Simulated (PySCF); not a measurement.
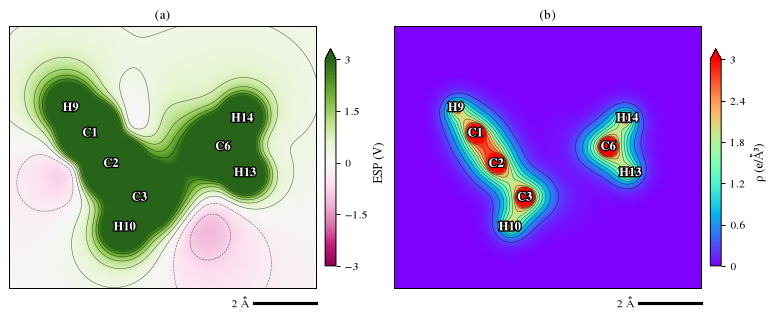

*C6H8S2. (a) molecular electrostatic potential; (b) total electron density on the plane of atoms H13, C6 and H14.*

Geometry: GFN2-xTB.

Level of theory: mPW1PW91/pcSseg-1, SCF density, in a cyclohexane solvent model, non-relativistic (PySCF 2.14.0).

```yaml
atoms:
  - { symbol: C, position_ang: [2.6010, -0.1152, 0.9313] }
  - { symbol: C, position_ang: [1.9907, 0.2336, -0.0398] }
  - { symbol: C, position_ang: [1.1429, 0.6086, -1.1318] }
  - { symbol: S, position_ang: [-0.0376, 1.9237, -0.6348] }
  - { symbol: C, position_ang: [-0.9337, 1.0014, 0.6564] }
  - { symbol: C, position_ang: [-1.6480, -0.2234, 0.1042] }
  - { symbol: C, position_ang: [-0.6819, -1.3143, -0.3341] }
  - { symbol: S, position_ang: [0.2634, -0.8484, -1.8206] }
  - { symbol: H, position_ang: [3.1963, -0.3992, 1.7470] }
  - { symbol: H, position_ang: [1.7144, 1.0258, -1.9620] }
  - { symbol: H, position_ang: [-0.2134, 0.7276, 1.4298] }
  - { symbol: H, position_ang: [-1.6467, 1.7173, 1.0630] }
  - { symbol: H, position_ang: [-2.2749, 0.0700, -0.7412] }
  - { symbol: H, position_ang: [-2.2958, -0.6285, 0.8868] }
  - { symbol: H, position_ang: [0.0345, -1.5524, 0.4545] }
  - { symbol: H, position_ang: [-1.2189, -2.2176, -0.6201] }
```

Describe what can be read from this map.

The plane passes through C and H nuclei. C–C (1.20 Å): ρ at the midpoint is about 2.7 e/Å³. C–H (1.05 Å): ρ at the midpoint is about 2.1 e/Å³. Outside the dense part of the molecule the potential is most negative (−1.2 V) near S8, which lies off the plane.

Cost: the mPW1PW91/pcSseg-1 NMR shielding run behind this (16 atoms in its input) took 2.3 min of wall time on one thread of Intel Xeon at 2.5 GHz, with a peak memory of 0.9 GiB. The host was shared with other jobs, which can slow a run.
